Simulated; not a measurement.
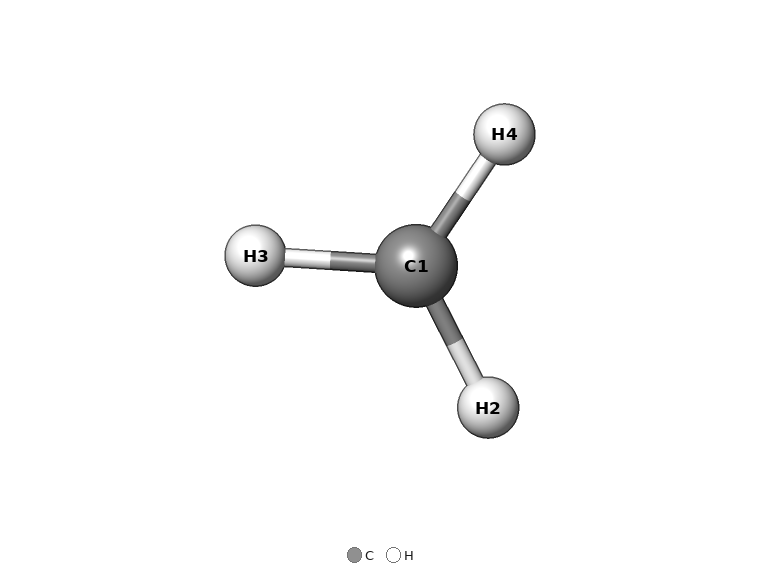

Charge 0, doublet. Sticks follow a distance rule. Harmonic vibrations computed with UKS PBE0-D4/def2-TZVP at a stationary point of the same level.

How many imaginary frequencies does it have?

A minimum: no imaginary frequency, and the lowest mode lies at 526 cm⁻¹.

List the wavenumbers.

6 modes: 526, 1400, 1400, 3128, 3311, 3311 cm⁻¹.

Timing: the PBE0-D4/def2-TZVP vibrational analysis behind this (4 atoms in its input) needed 2.9 s of wall time on 4 threads of Arm Neoverse N1. The host was shared, and the program was a development build.
